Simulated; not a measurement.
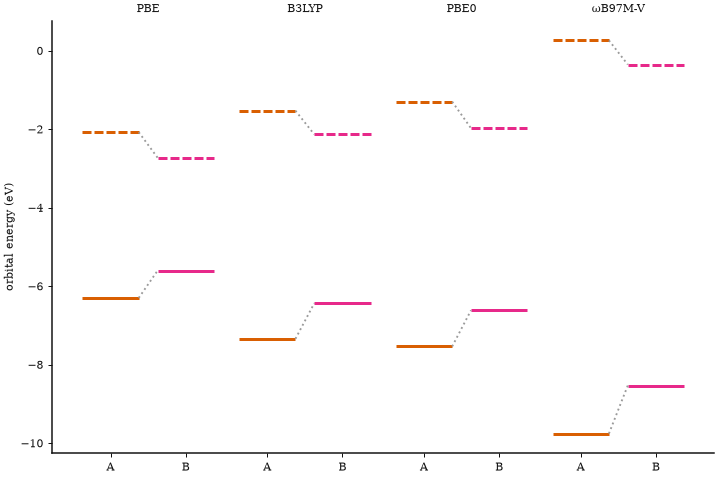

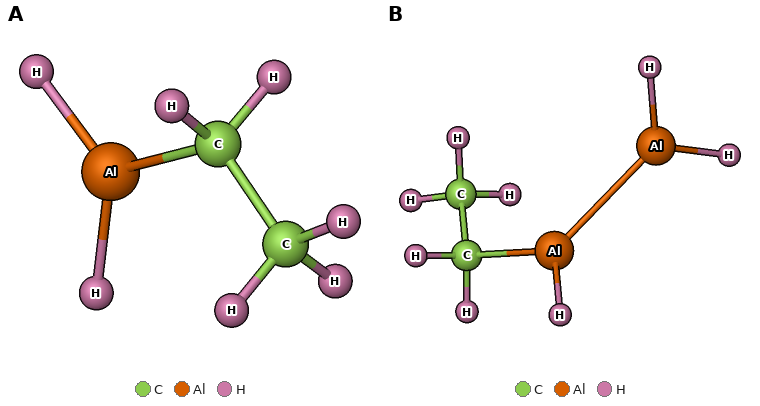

One change: A, C₂H₇Al (SMILES C[CH2][AlH2]), becomes B, C₂H₈Al₂ (SMILES C[CH2][AlH][AlH2]). H on Al is replaced by AlH₂. HOMO (solid) and LUMO (dashed) computed in def2-TZVPP at PBE0-D4/def2-TZVP geometries, both minima by their frequencies, gas phase. Empty levels above zero depend strongly on the basis.

> What does the change do to HOMO and LUMO?

PBE: the HOMO rises by 0.69 eV, the LUMO falls by 0.65 eV, and the separation goes from 4.22 to 2.88 eV. B3LYP: the HOMO rises by 0.91 eV, the LUMO falls by 0.60 eV, and the separation goes from 5.81 to 4.30 eV. PBE0: the HOMO rises by 0.92 eV, the LUMO falls by 0.68 eV, and the separation goes from 6.24 to 4.64 eV. ωB97M-V: the HOMO rises by 1.22 eV, the LUMO falls by 0.62 eV, and the separation goes from 10.02 to 8.18 eV.

> Do the functionals agree on the effect?

They agree on the direction for both levels; the HOMO shift lies between 0.69 and 1.22 eV and the LUMO shift between −0.68 and −0.60 eV, while the separations themselves differ by up to 5.8 eV between functionals.

Caveats: one conformer of each flexible molecule.
